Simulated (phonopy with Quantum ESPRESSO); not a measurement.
# Vibrational modes of C

A single layer of C with a hexagonal cell, flat. The arrows show how the atoms move in two of the vibrations at the zone centre; half a period later all arrows turn round. Modes computed with PBEsol in Quantum ESPRESSO and phonopy by finite displacements in a 1 × 1 × 1 supercell (15 × 15 × 1 k-points for the unit cell).

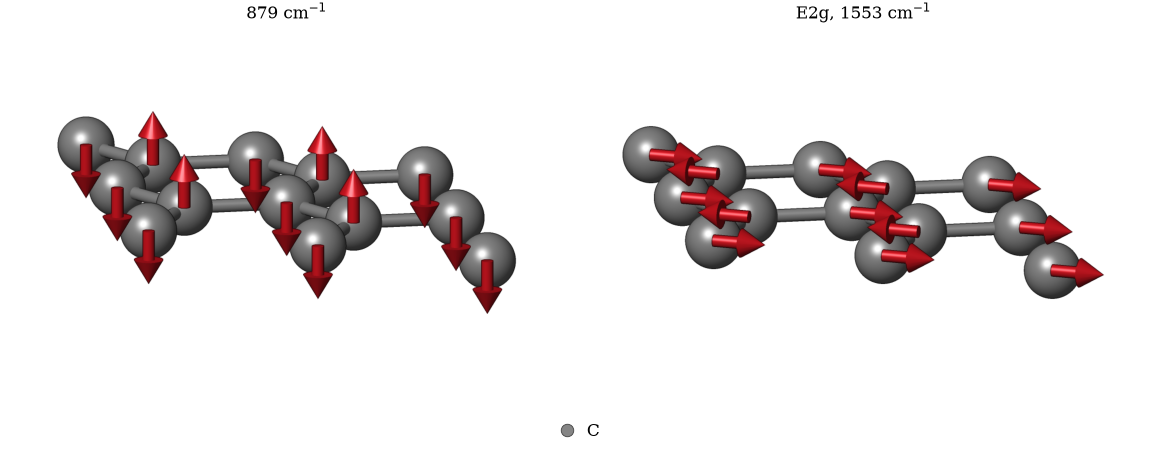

The mode at 879 cm⁻¹. The E2g mode at 1553 cm⁻¹ is twofold, so the motion can also point elsewhere.

Cost of the run (Quantum ESPRESSO, forces on displaced supercells, PBEsol+D2, C, 2 atoms, k-mesh 15×15×1, supercell 1×1×1): 7.7 s of wall time on 4 threads of Arm Neoverse V2, shared host.

[This study's Quantum ESPRESSO runs used version 7.5.]
